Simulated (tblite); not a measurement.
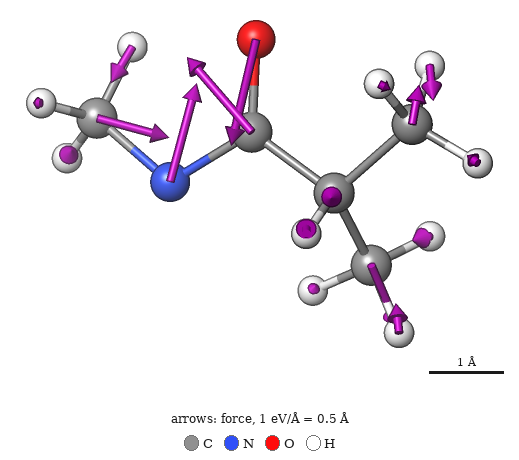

Starting geometry of C5H10NO (multiplicity 2) with the computed forces as purple arrows. The picture is a ball-and-stick view, seen at a tilt.

All numbers below come from GFN2-xTB geometry optimisation, gas phase (tblite). 

Question: Is this structure relaxed? If not, where do the atoms go?

Answer: It isn't relaxed: the largest force vector, on the O atom, is 3.01 eV/Å. The final displacements have little in common with the starting forces (cosine between the two patterns 0.25). The O atom moves most after the best rigid fit: 0.99 Å. Largest moves by element: O 0.99 Å, H 0.60 Å, N 0.54 Å, C 0.27 Å. Near-neighbour distances that change, for instance: C–N 1.413 → 1.309 Å, C–N 1.484 → 1.408 Å, C–H 1.135 → 1.095 Å, C–O 1.270 → 1.237 Å. Among the angles between lasting bonds that change: C–N–C 114.8° → 128.2°, N–C–H 105.8° → 112.4°, C–C–H 104.2° → 108.7°. Groups turn about C–C by about 40°, C–N by about 40°. Over 110 geometry steps the energy falls by 15.4 kcal/mol. The run took 0.54 s on 1 thread of Arm Neoverse V2, on a shared host.
